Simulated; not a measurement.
# Molecular dynamics of Si$_{2}$PH$_{9}$ (part 1 of 5)

The run: molecular dynamics of Si$_{2}$PH$_{9}$. Method and program: RKS PBE/6-31G*.

It belongs to a series of runs on one base structure; here: dynamics from the highest image of the converged band. Figures and captions count atoms from 1; the log counts them from 0 in places.

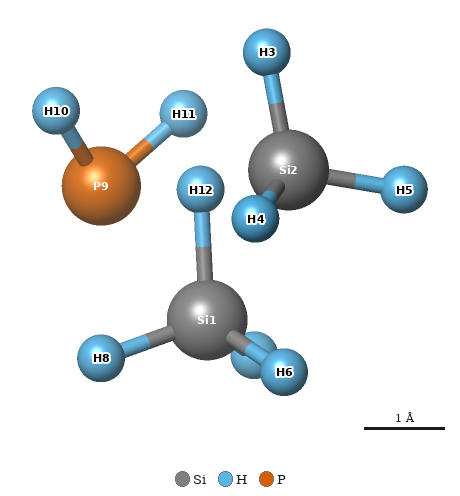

*The input geometry (ball-and-stick view, seen at a tilt; atoms are numbered from 1 in the order of the input).*

Bond lengths as drawn: H–P 1.44 Å and H–Si 1.50 to 1.64 Å.

## Input file
```yaml
crystal:
  periodic: [false, false, false]
  atoms:
    - { symbol: Si, position_ang: [-0.299503, 0.072215, 0.071968] }
    - { symbol: Si, position_ang: [0.133832, -0.14674, 2.69298] }
    - { symbol: H, position_ang: [-0.831666, -0.51834, 3.785917] }
    - { symbol: H, position_ang: [1.232444, -1.161944, 2.60767] }
    - { symbol: H, position_ang: [0.676865, 1.227209, 2.939337] }
    - { symbol: H, position_ang: [1.178176, 0.374023, 0.356895] }
    - { symbol: H, position_ang: [-0.715466, 1.33379, -0.630077] }
    - { symbol: H, position_ang: [-0.236018, -1.245743, -0.633866] }
    - { symbol: P, position_ang: [-2.895129, -0.330713, 0.242224] }
    - { symbol: H, position_ang: [-3.03108, -1.405274, 1.190083] }
    - { symbol: H, position_ang: [-3.291394, 0.668641, 1.197661] }
    - { symbol: H, position_ang: [-1.251662, -0.179223, 1.388207] }
basis:
  gaussian: { orbitals: "6-31G*" }
hamiltonian:
  xc: pbe
md:
  timestep: 0.5
  n_steps: 200
  ensemble: nve
  temperature: 300.0
  initial_velocities: maxwell_boltzmann
  seed: 9717
```

Command:
```bash
dft run input.yaml --threads 1 --pin off --max-ram 2048MiB --backend cpu --events-out ev --progress --plain --runs-dir out
```

## The program's output
```
Engine: dft, aarch64-unknown-linux-gnu
Functional definition: PBE
  parameter kappa = 0.804
  parameter beta = 0.06672455060314922
  exchange = pbe_x(kappa = kappa, mu = beta*pi^2/3)
  correlation = pbe_c(beta = beta)
1034 factors; their error is unknown
mean field evaluation 1: about -25171.1890 eV, gradient 1.7e1 eV
mean field evaluation 2: about -25169.9164 eV, gradient 2.4e1 eV
mean field evaluation 4: about -25172.4263 eV, gradient 1.7e0 eV
mean field evaluation 8: about -25172.4399 eV, gradient 3.2e-2 eV
mean field evaluation 16: about -25172.3600 eV, gradient 6.7e-5 eV
mean field -25172.35998710 eV, -925.0671670874 hartree, gradient 6.7e-5 eV, S^2 0.000000; 0 other end points of the search recorded, 0 dependent functions left out
the calculation of the forces begins
reference -25172.36002991 eV, -925.0671686607 hartree; 26, 26 occupied and 49, 49 virtual orbitals, 1034 factors
md step     0: t =     0.00 fs  T =   300.0 K  F+E_penalty+E_count = -25172.35998710 eV  E_kin = 0.387780 eV  conserved = -25171.97220710 eV  (25 SCF iters)
these checks for a lower state are left out or cut short: starts, cluster_reference, orbital_swaps, neighbouring_geometries, increment
1034 factors; their error is unknown
mean field -25172.35591360 eV, -925.0670173893 hartree, gradient 9.4e-6 eV, S^2 0.000000; 0 other end points of the search recorded, 0 dependent functions left out
the calculation of the forces begins
reference -25172.35595636 eV, -925.0670189604 hartree; 26, 26 occupied and 49, 49 virtual orbitals, 1034 factors
md step     1: t =     0.50 fs  T =   296.9 K  F+E_penalty+E_count = -25172.35591360 eV  E_kin = 0.383753 eV  conserved = -25171.97216012 eV  (28 SCF iters)
[... from here on the SCF iterations and repeated set-up lines of each step are left out, up to the last step ...]
md step     2: t =     1.00 fs  T =   287.6 K  F+E_penalty+E_count = -25172.34382942 eV  E_kin = 0.371789 eV  conserved = -25171.97204045 eV  (28 SCF iters)
md step     3: t =     1.50 fs  T =   273.7 K  F+E_penalty+E_count = -25172.32561660 eV  E_kin = 0.353746 eV  conserved = -25171.97187063 eV  (28 SCF iters)
md step     4: t =     2.00 fs  T =   257.1 K  F+E_penalty+E_count = -25172.30396529 eV  E_kin = 0.332288 eV  conserved = -25171.97167696 eV  (28 SCF iters)
md step     5: t =     2.50 fs  T =   240.2 K  F+E_penalty+E_count = -25172.28196061 eV  E_kin = 0.310476 eV  conserved = -25171.97148447 eV  (28 SCF iters)
md step     6: t =     3.00 fs  T =   225.4 K  F+E_penalty+E_count = -25172.26267881 eV  E_kin = 0.291363 eV  conserved = -25171.97131592 eV  (27 SCF iters)
md step     7: t =     3.50 fs  T =   214.8 K  F+E_penalty+E_count = -25172.24882780 eV  E_kin = 0.277639 eV  conserved = -25171.97118848 eV  (28 SCF iters)
md step     8: t =     4.00 fs  T =   209.9 K  F+E_penalty+E_count = -25172.24246440 eV  E_kin = 0.271350 eV  conserved = -25171.97111474 eV  (27 SCF iters)
md step     9: t =     4.50 fs  T =   211.7 K  F+E_penalty+E_count = -25172.24479614 eV  E_kin = 0.273695 eV  conserved = -25171.97110090 eV  (27 SCF iters)
md step    10: t =     5.00 fs  T =   220.4 K  F+E_penalty+E_count = -25172.25608126 eV  E_kin = 0.284934 eV  conserved = -25171.97114768 eV  (27 SCF iters)
md step    11: t =     5.50 fs  T =   235.5 K  F+E_penalty+E_count = -25172.27562547 eV  E_kin = 0.304375 eV  conserved = -25171.97125032 eV  (27 SCF iters)
md step    12: t =     6.00 fs  T =   255.7 K  F+E_penalty+E_count = -25172.30187234 eV  E_kin = 0.330474 eV  conserved = -25171.97139873 eV  (27 SCF iters)
md step    13: t =     6.50 fs  T =   279.3 K  F+E_penalty+E_count = -25172.33257805 eV  E_kin = 0.360998 eV  conserved = -25171.97158018 eV  (28 SCF iters)
md step    14: t =     7.00 fs  T =   304.2 K  F+E_penalty+E_count = -25172.36504441 eV  E_kin = 0.393266 eV  conserved = -25171.97177874 eV  (27 SCF iters)
md step    15: t =     7.50 fs  T =   328.3 K  F+E_penalty+E_count = -25172.39639134 eV  E_kin = 0.424412 eV  conserved = -25171.97197896 eV  (27 SCF iters)
md step    16: t =     8.00 fs  T =   349.4 K  F+E_penalty+E_count = -25172.42383220 eV  E_kin = 0.451666 eV  conserved = -25171.97216621 eV  (27 SCF iters)
md step    17: t =     8.50 fs  T =   365.6 K  F+E_penalty+E_count = -25172.44493363 eV  E_kin = 0.472607 eV  conserved = -25171.97232667 eV  (27 SCF iters)
md step    18: t =     9.00 fs  T =   375.5 K  F+E_penalty+E_count = -25172.45785850 eV  E_kin = 0.485414 eV  conserved = -25171.97244431 eV  (26 SCF iters)
md step    19: t =     9.50 fs  T =   378.4 K  F+E_penalty+E_count = -25172.46162731 eV  E_kin = 0.489132 eV  conserved = -25171.97249540 eV  (26 SCF iters)
md step    20: t =    10.00 fs  T =   374.4 K  F+E_penalty+E_count = -25172.45646079 eV  E_kin = 0.484014 eV  conserved = -25171.97244713 eV  (26 SCF iters)
md step    21: t =    10.50 fs  T =   365.1 K  F+E_penalty+E_count = -25172.44422583 eV  E_kin = 0.471962 eV  conserved = -25171.97226395 eV  (26 SCF iters)
md step    22: t =    11.00 fs  T =   353.5 K  F+E_penalty+E_count = -25172.42888231 eV  E_kin = 0.456955 eV  conserved = -25171.97192728 eV  (27 SCF iters)
md step    23: t =    11.50 fs  T =   344.4 K  F+E_penalty+E_count = -25172.41662970 eV  E_kin = 0.445161 eV  conserved = -25171.97146875 eV  (27 SCF iters)
md step    24: t =    12.00 fs  T =   343.7 K  F+E_penalty+E_count = -25172.41528390 eV  E_kin = 0.444287 eV  conserved = -25171.97099650 eV  (27 SCF iters)
md step    25: t =    12.50 fs  T =   357.3 K  F+E_penalty+E_count = -25172.43253772 eV  E_kin = 0.461854 eV  conserved = -25171.97068329 eV  (27 SCF iters)
md step    26: t =    13.00 fs  T =   388.9 K  F+E_penalty+E_count = -25172.47334888 eV  E_kin = 0.502655 eV  conserved = -25171.97069418 eV  (27 SCF iters)
md step    27: t =    13.50 fs  T =   438.2 K  F+E_penalty+E_count = -25172.53752853 eV  E_kin = 0.566440 eV  conserved = -25171.97108805 eV  (27 SCF iters)
md step    28: t =    14.00 fs  T =   500.7 K  F+E_penalty+E_count = -25172.61893166 eV  E_kin = 0.647165 eV  conserved = -25171.97176638 eV  (27 SCF iters)
md step    29: t =    14.50 fs  T =   568.2 K  F+E_penalty+E_count = -25172.70695493 eV  E_kin = 0.734436 eV  conserved = -25171.97251860 eV  (27 SCF iters)
md step    30: t =    15.00 fs  T =   631.7 K  F+E_penalty+E_count = -25172.78970341 eV  E_kin = 0.816576 eV  conserved = -25171.97312726 eV  (27 SCF iters)
md step    31: t =    15.50 fs  T =   683.8 K  F+E_penalty+E_count = -25172.85729901 eV  E_kin = 0.883839 eV  conserved = -25171.97346037 eV  (27 SCF iters)
md step    32: t =    16.00 fs  T =   719.9 K  F+E_penalty+E_count = -25172.90397928 eV  E_kin = 0.930483 eV  conserved = -25171.97349667 eV  (27 SCF iters)
md step    33: t =    16.50 fs  T =   739.0 K  F+E_penalty+E_count = -25172.92855115 eV  E_kin = 0.955255 eV  conserved = -25171.97329617 eV  (27 SCF iters)
md step    34: t =    17.00 fs  T =   743.2 K  F+E_penalty+E_count = -25172.93358626 eV  E_kin = 0.960634 eV  conserved = -25171.97295213 eV  (27 SCF iters)
md step    35: t =    17.50 fs  T =   736.1 K  F+E_penalty+E_count = -25172.92404864 eV  E_kin = 0.951495 eV  conserved = -25171.97255343 eV  (27 SCF iters)
md step    36: t =    18.00 fs  T =   722.4 K  F+E_penalty+E_count = -25172.90592378 eV  E_kin = 0.933756 eV  conserved = -25171.97216764 eV  (27 SCF iters)
md step    37: t =    18.50 fs  T =   706.6 K  F+E_penalty+E_count = -25172.88514988 eV  E_kin = 0.913314 eV  conserved = -25171.97183544 eV  (27 SCF iters)
md step    38: t =    19.00 fs  T =   692.7 K  F+E_penalty+E_count = -25172.86693923 eV  E_kin = 0.895363 eV  conserved = -25171.97157600 eV  (26 SCF iters)
md step    39: t =    19.50 fs  T =   683.9 K  F+E_penalty+E_count = -25172.85543361 eV  E_kin = 0.884041 eV  conserved = -25171.97139281 eV  (27 SCF iters)
md step    40: t =    20.00 fs  T =   682.6 K  F+E_penalty+E_count = -25172.85360022 eV  E_kin = 0.882319 eV  conserved = -25171.97128164 eV  (27 SCF iters)
md step    41: t =    20.50 fs  T =   690.1 K  F+E_penalty+E_count = -25172.86326917 eV  E_kin = 0.892035 eV  conserved = -25171.97123423 eV  (26 SCF iters)
md step    42: t =    21.00 fs  T =   707.1 K  F+E_penalty+E_count = -25172.88524462 eV  E_kin = 0.914003 eV  conserved = -25171.97124143 eV  (27 SCF iters)
md step    43: t =    21.50 fs  T =   733.5 K  F+E_penalty+E_count = -25172.91944008 eV  E_kin = 0.948144 eV  conserved = -25171.97129568 eV  (27 SCF iters)
md step    44: t =    22.00 fs  T =   768.7 K  F+E_penalty+E_count = -25172.96500407 eV  E_kin = 0.993612 eV  conserved = -25171.97139171 eV  (26 SCF iters)
md step    45: t =    22.50 fs  T =   811.5 K  F+E_penalty+E_count = -25173.02041621 eV  E_kin = 1.048890 eV  conserved = -25171.97152651 eV  (26 SCF iters)
md step    46: t =    23.00 fs  T =   860.2 K  F+E_penalty+E_count = -25173.08354522 eV  E_kin = 1.111844 eV  conserved = -25171.97170159 eV  (26 SCF iters)
md step    47: t =    23.50 fs  T =   912.7 K  F+E_penalty+E_count = -25173.15166418 eV  E_kin = 1.179745 eV  conserved = -25171.97191879 eV  (26 SCF iters)
md step    48: t =    24.00 fs  T =   966.5 K  F+E_penalty+E_count = -25173.22146055 eV  E_kin = 1.249287 eV  conserved = -25171.97217354 eV  (26 SCF iters)
md step    49: t =    24.50 fs  T =  1018.6 K  F+E_penalty+E_count = -25173.28912580 eV  E_kin = 1.316676 eV  conserved = -25171.97244958 eV  (26 SCF iters)
md step    50: t =    25.00 fs  T =  1066.0 K  F+E_penalty+E_count = -25173.35064370 eV  E_kin = 1.377939 eV  conserved = -25171.97270433 eV  (26 SCF iters)
md step    51: t =    25.50 fs  T =  1106.0 K  F+E_penalty+E_count = -25173.40243499 eV  E_kin = 1.429564 eV  conserved = -25171.97287063 eV  (26 SCF iters)
md step    52: t =    26.00 fs  T =  1136.9 K  F+E_penalty+E_count = -25173.44236891 eV  E_kin = 1.469503 eV  conserved = -25171.97286603 eV  (25 SCF iters)
md step    53: t =    26.50 fs  T =  1159.1 K  F+E_penalty+E_count = -25173.47093828 eV  E_kin = 1.498308 eV  conserved = -25171.97263064 eV  (25 SCF iters)
md step    54: t =    27.00 fs  T =  1175.8 K  F+E_penalty+E_count = -25173.49204842 eV  E_kin = 1.519868 eV  conserved = -25171.97218050 eV  (26 SCF iters)
md step    55: t =    27.50 fs  T =  1192.2 K  F+E_penalty+E_count = -25173.51266491 eV  E_kin = 1.541019 eV  conserved = -25171.97164589 eV  (25 SCF iters)
md step    56: t =    28.00 fs  T =  1214.3 K  F+E_penalty+E_count = -25173.54083972 eV  E_kin = 1.569600 eV  conserved = -25171.97123936 eV  (26 SCF iters)
md step    57: t =    28.50 fs  T =  1246.7 K  F+E_penalty+E_count = -25173.58258426 eV  E_kin = 1.611428 eV  conserved = -25171.97115593 eV  (26 SCF iters)
md step    58: t =    29.00 fs  T =  1290.1 K  F+E_penalty+E_count = -25173.63906335 eV  E_kin = 1.667609 eV  conserved = -25171.97145400 eV  (24 SCF iters)
md step    59: t =    29.50 fs  T =  1341.3 K  F+E_penalty+E_count = -25173.70577072 eV  E_kin = 1.733755 eV  conserved = -25171.97201546 eV  (27 SCF iters)
md step    60: t =    30.00 fs  T =  1393.8 K  F+E_penalty+E_count = -25173.77423645 eV  E_kin = 1.801616 eV  conserved = -25171.97262025 eV  (26 SCF iters)
md step    61: t =    30.50 fs  T =  1440.6 K  F+E_penalty+E_count = -25173.83524828 eV  E_kin = 1.862182 eV  conserved = -25171.97306653 eV  (26 SCF iters)
md step    62: t =    31.00 fs  T =  1476.6 K  F+E_penalty+E_count = -25173.88186235 eV  E_kin = 1.908609 eV  conserved = -25171.97325320 eV  (27 SCF iters)
md step    63: t =    31.50 fs  T =  1499.1 K  F+E_penalty+E_count = -25173.91098496 eV  E_kin = 1.937796 eV  conserved = -25171.97318849 eV  (27 SCF iters)
md step    64: t =    32.00 fs  T =  1508.9 K  F+E_penalty+E_count = -25173.92336128 eV  E_kin = 1.950417 eV  conserved = -25171.97294383 eV  (27 SCF iters)
md step    65: t =    32.50 fs  T =  1508.5 K  F+E_penalty+E_count = -25173.92255669 eV  E_kin = 1.949945 eV  conserved = -25171.97261138 eV  (27 SCF iters)
md step    66: t =    33.00 fs  T =  1501.9 K  F+E_penalty+E_count = -25173.91360008 eV  E_kin = 1.941331 eV  conserved = -25171.97226926 eV  (27 SCF iters)
md step    67: t =    33.50 fs  T =  1493.0 K  F+E_penalty+E_count = -25173.90178329 eV  E_kin = 1.929814 eV  conserved = -25171.97196921 eV  (27 SCF iters)
md step    68: t =    34.00 fs  T =  1485.5 K  F+E_penalty+E_count = -25173.89183360 eV  E_kin = 1.920094 eV  conserved = -25171.97173926 eV  (27 SCF iters)
md step    69: t =    34.50 fs  T =  1482.2 K  F+E_penalty+E_count = -25173.88746577 eV  E_kin = 1.915881 eV  conserved = -25171.97158475 eV  (27 SCF iters)
md step    70: t =    35.00 fs  T =  1485.2 K  F+E_penalty+E_count = -25173.89124966 eV  E_kin = 1.919750 eV  conserved = -25171.97149994 eV  (27 SCF iters)
md step    71: t =    35.50 fs  T =  1495.6 K  F+E_penalty+E_count = -25173.90467462 eV  E_kin = 1.933203 eV  conserved = -25171.97147179 eV  (27 SCF iters)
md step    72: t =    36.00 fs  T =  1513.9 K  F+E_penalty+E_count = -25173.92832840 eV  E_kin = 1.956842 eV  conserved = -25171.97148640 eV  (26 SCF iters)
md step    73: t =    36.50 fs  T =  1540.0 K  F+E_penalty+E_count = -25173.96210454 eV  E_kin = 1.990573 eV  conserved = -25171.97153145 eV  (26 SCF iters)
md step    74: t =    37.00 fs  T =  1573.4 K  F+E_penalty+E_count = -25174.00537873 eV  E_kin = 2.033777 eV  conserved = -25171.97160150 eV  (27 SCF iters)
md step    75: t =    37.50 fs  T =  1613.3 K  F+E_penalty+E_count = -25174.05709248 eV  E_kin = 2.085392 eV  conserved = -25171.97170034 eV  (27 SCF iters)
md step    76: t =    38.00 fs  T =  1658.6 K  F+E_penalty+E_count = -25174.11570541 eV  E_kin = 2.143866 eV  conserved = -25171.97183901 eV  (25 SCF iters)
md step    77: t =    38.50 fs  T =  1707.4 K  F+E_penalty+E_count = -25174.17902450 eV  E_kin = 2.206988 eV  conserved = -25171.97203628 eV  (26 SCF iters)
md step    78: t =    39.00 fs  T =  1757.4 K  F+E_penalty+E_count = -25174.24395780 eV  E_kin = 2.271653 eV  conserved = -25171.97230526 eV  (25 SCF iters)
md step    79: t =    39.50 fs  T =  1805.4 K  F+E_penalty+E_count = -25174.30634641 eV  E_kin = 2.333705 eV  conserved = -25171.97264185 eV  (25 SCF iters)
md step    80: t =    40.00 fs  T =  1847.5 K  F+E_penalty+E_count = -25174.36106815 eV  E_kin = 2.388055 eV  conserved = -25171.97301281 eV  (25 SCF iters)
md step    81: t =    40.50 fs  T =  1879.4 K  F+E_penalty+E_count = -25174.40260710 eV  E_kin = 2.429264 eV  conserved = -25171.97334313 eV  (26 SCF iters)
md step    82: t =    41.00 fs  T =  1897.5 K  F+E_penalty+E_count = -25174.42620441 eV  E_kin = 2.452675 eV  conserved = -25171.97352957 eV  (26 SCF iters)
md step    83: t =    41.50 fs  T =  1900.0 K  F+E_penalty+E_count = -25174.42942807 eV  E_kin = 2.455962 eV  conserved = -25171.97346599 eV  (26 SCF iters)
md step    84: t =    42.00 fs  T =  1888.1 K  F+E_penalty+E_count = -25174.41371371 eV  E_kin = 2.440618 eV  conserved = -25171.97309578 eV  (25 SCF iters)
md step    85: t =    42.50 fs  T =  1866.5 K  F+E_penalty+E_count = -25174.38510864 eV  E_kin = 2.412641 eV  conserved = -25171.97246769 eV  (25 SCF iters)
md step    86: t =    43.00 fs  T =  1842.5 K  F+E_penalty+E_count = -25174.35342035 eV  E_kin = 2.381663 eV  conserved = -25171.97175736 eV  (26 SCF iters)
md step    87: t =    43.50 fs  T =  1824.5 K  F+E_penalty+E_count = -25174.32951671 eV  E_kin = 2.358302 eV  conserved = -25171.97121424 eV  (25 SCF iters)
md step    88: t =    44.00 fs  T =  1818.5 K  F+E_penalty+E_count = -25174.32160063 eV  E_kin = 2.350559 eV  conserved = -25171.97104177 eV  (24 SCF iters)
md step    89: t =    44.50 fs  T =  1826.5 K  F+E_penalty+E_count = -25174.33219931 eV  E_kin = 2.360914 eV  conserved = -25171.97128555 eV  (26 SCF iters)
md step    90: t =    45.00 fs  T =  1845.6 K  F+E_penalty+E_count = -25174.35747520 eV  E_kin = 2.385661 eV  conserved = -25171.97181441 eV  (26 SCF iters)
md step    91: t =    45.50 fs  T =  1869.7 K  F+E_penalty+E_count = -25174.38914032 eV  E_kin = 2.416735 eV  conserved = -25171.97240563 eV  (25 SCF iters)
md step    92: t =    46.00 fs  T =  1891.5 K  F+E_penalty+E_count = -25174.41775732 eV  E_kin = 2.444891 eV  conserved = -25171.97286591 eV  (26 SCF iters)
md step    93: t =    46.50 fs  T =  1905.2 K  F+E_penalty+E_count = -25174.43570142 eV  E_kin = 2.462603 eV  conserved = -25171.97309878 eV  (26 SCF iters)
md step    94: t =    47.00 fs  T =  1907.5 K  F+E_penalty+E_count = -25174.43872983 eV  E_kin = 2.465624 eV  conserved = -25171.97310599 eV  (25 SCF iters)
md step    95: t =    47.50 fs  T =  1897.8 K  F+E_penalty+E_count = -25174.42609099 eV  E_kin = 2.453144 eV  conserved = -25171.97294692 eV  (26 SCF iters)
md step    96: t =    48.00 fs  T =  1877.6 K  F+E_penalty+E_count = -25174.39971621 eV  E_kin = 2.427019 eV  conserved = -25171.97269683 eV  (24 SCF iters)
md step    97: t =    48.50 fs  T =  1849.5 K  F+E_penalty+E_count = -25174.36311572 eV  E_kin = 2.390697 eV  conserved = -25171.97241860 eV  (25 SCF iters)
md step    98: t =    49.00 fs  T =  1816.7 K  F+E_penalty+E_count = -25174.32041206 eV  E_kin = 2.348259 eV  conserved = -25171.97215329 eV  (25 SCF iters)
md step    99: t =    49.50 fs  T =  1782.3 K  F+E_penalty+E_count = -25174.27568603 eV  E_kin = 2.303766 eV  conserved = -25171.97191997 eV  (25 SCF iters)
md step   100: t =    50.00 fs  T =  1749.1 K  F+E_penalty+E_count = -25174.23264492 eV  E_kin = 2.260924 eV  conserved = -25171.97172118 eV  (25 SCF iters)
md step   101: t =    50.50 fs  T =  1719.8 K  F+E_penalty+E_count = -25174.19453784 eV  E_kin = 2.222987 eV  conserved = -25171.97155061 eV  (25 SCF iters)
md step   102: t =    51.00 fs  T =  1696.4 K  F+E_penalty+E_count = -25174.16421036 eV  E_kin = 2.192810 eV  conserved = -25171.97140063 eV  (26 SCF iters)
md step   103: t =    51.50 fs  T =  1681.0 K  F+E_penalty+E_count = -25174.14418476 eV  E_kin = 2.172916 eV  conserved = -25171.97126923 eV  (25 SCF iters)
md step   104: t =    52.00 fs  T =  1675.3 K  F+E_penalty+E_count = -25174.13666319 eV  E_kin = 2.165499 eV  conserved = -25171.97116403 eV  (26 SCF iters)
md step   105: t =    52.50 fs  T =  1680.6 K  F+E_penalty+E_count = -25174.14338629 eV  E_kin = 2.172283 eV  conserved = -25171.97110377 eV  (26 SCF iters)
md step   106: t =    53.00 fs  T =  1697.5 K  F+E_penalty+E_count = -25174.16533025 eV  E_kin = 2.194216 eV  conserved = -25171.97111439 eV  (25 SCF iters)
md step   107: t =    53.50 fs  T =  1726.0 K  F+E_penalty+E_count = -25174.20230297 eV  E_kin = 2.231080 eV  conserved = -25171.97122279 eV  (25 SCF iters)
md step   108: t =    54.00 fs  T =  1764.8 K  F+E_penalty+E_count = -25174.25255999 eV  E_kin = 2.281118 eV  conserved = -25171.97144162 eV  (25 SCF iters)
md step   109: t =    54.50 fs  T =  1811.0 K  F+E_penalty+E_count = -25174.31262317 eV  E_kin = 2.340860 eV  conserved = -25171.97176316 eV  (25 SCF iters)
md step   110: t =    55.00 fs  T =  1860.8 K  F+E_penalty+E_count = -25174.37743869 eV  E_kin = 2.405287 eV  conserved = -25171.97215168 eV  (26 SCF iters)
md step   111: t =    55.50 fs  T =  1909.7 K  F+E_penalty+E_count = -25174.44095920 eV  E_kin = 2.468415 eV  conserved = -25171.97254380 eV  (26 SCF iters)
md step   112: t =    56.00 fs  T =  1952.9 K  F+E_penalty+E_count = -25174.49712495 eV  E_kin = 2.524266 eV  conserved = -25171.97285938 eV  (25 SCF iters)
```

Time and hardware: a run of the PBE/6-31G* dynamics calculation behind this (12 atoms in its input) needed 8 min of wall time on one thread of Arm Neoverse V2, with a peak memory of 0.13 GiB. The host was shared, and the program was a development build.
